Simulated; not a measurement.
**H5NOSi···H2: density, localisation and related maps**

Input

```
crystal:
  periodic: [false, false, false]
  atoms:
    - {symbol: Si, position_ang: [-0.901289, 0.429855, -0.149359]}
    - {symbol: H, position_ang: [1.992045, -2.102599, -0.893743]}
    - {symbol: H, position_ang: [-1.572682, -0.724362, -0.785416]}
    - {symbol: H, position_ang: [-1.818579, 1.579690, 0.069730]}
    - {symbol: N, position_ang: [-0.345353, 0.014619, 1.407496]}
    - {symbol: H, position_ang: [1.700385, -1.449200, -1.110872]}
    - {symbol: O, position_ang: [0.260803, 0.818741, -1.256208]}
    - {symbol: H, position_ang: [-0.355736, 0.665222, 2.173085]}
    - {symbol: H, position_ang: [0.214873, -0.798230, 1.599424]}
    - {symbol: H, position_ang: [0.825633, 1.566165, -1.054134]}
basis:
  gaussian: {orbitals: def2-TZVPP}
hamiltonian: {xc: pbe0, dispersion: d4}
output: {orbitals: {seedname: orbitals}}
```

Run with:

```sh
dft run in.yaml --threads 2 --pin off --events-out ev --progress --plain --max-ram 4352MiB
```

The product side of a reaction path; geometry: PBE0-D4/def2-TZVP.

Method: RKS PBE0-D4/def2-TZVPP.

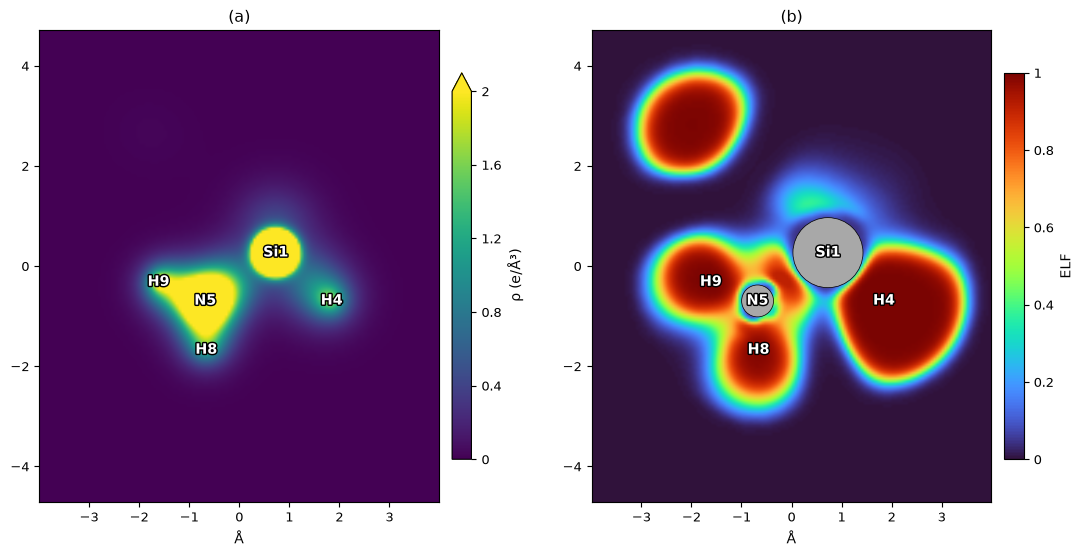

Figure 1. (a) total electron density; (b) electron localisation function on the plane of atoms Si1, N5 and H9. Grey discs cover the atomic cores in the ELF map.

Q: Interpret the plot.

A:
- The section cuts through Si, H and N sites.
- Si–N (1.70 Å): the density is about 1.1 e/Å³ at the midpoint; the ELF peaks at about 0.90 between the atoms; a shared but strongly polarised pair.
- N–H (1.00 Å): ρ is about 2.9 e/Å³ halfway; the ELF climbs to about 1 towards the hydrogen, as it does in any bond to H: a covalent bond by its length.
- Si–H (1.49 Å): ρ at the midpoint is about 0.82 e/Å³; the ELF climbs to about 1 towards the hydrogen.

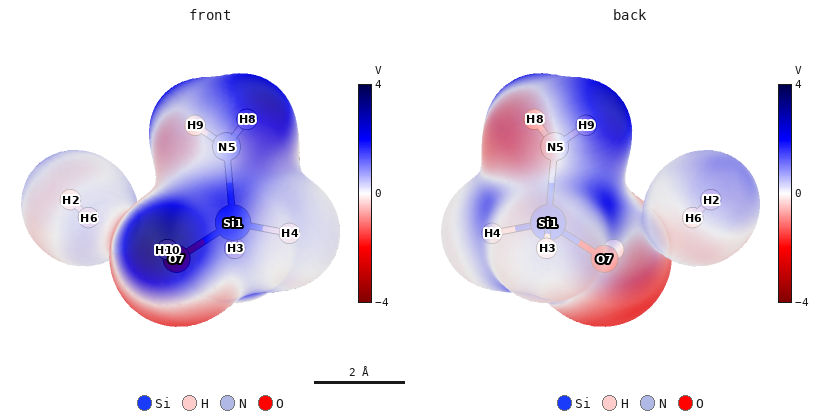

Figure 2. The electrostatic potential painted on the density surface at 0.004 e/bohr³, seen from the front and from behind; the colour scale runs from red (negative) to blue (positive).

Q: Where is the surface potential most negative and most positive?

A: The most negative region (about −1.6 V) lies over O7, the most positive (about +3.3 V) over H10. O7 is a likely acceptor of a hydrogen bond.

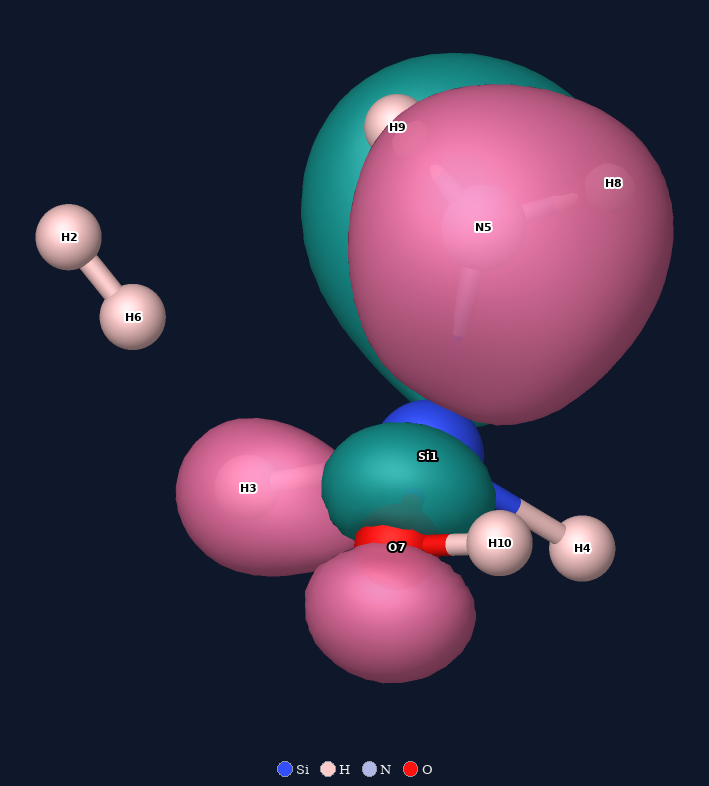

Figure 3. The HOMO at ±0.1 Å⁻³ᐟ² (teal and pink are the two phases), seen at an oblique angle.

Q: Describe this orbital and give its energy.

A: Its weight (Hirshfeld) is mainly on N5 (about 65 %) and O7 (about 10 %). Its energy is −7.65 eV.

The PBE0-D4/def2-TZVPP run behind this (10 atoms in its input) needed 2.5 s on 2 threads of Arm Neoverse V2. The host was shared, so the time is rough. The program was a development build.
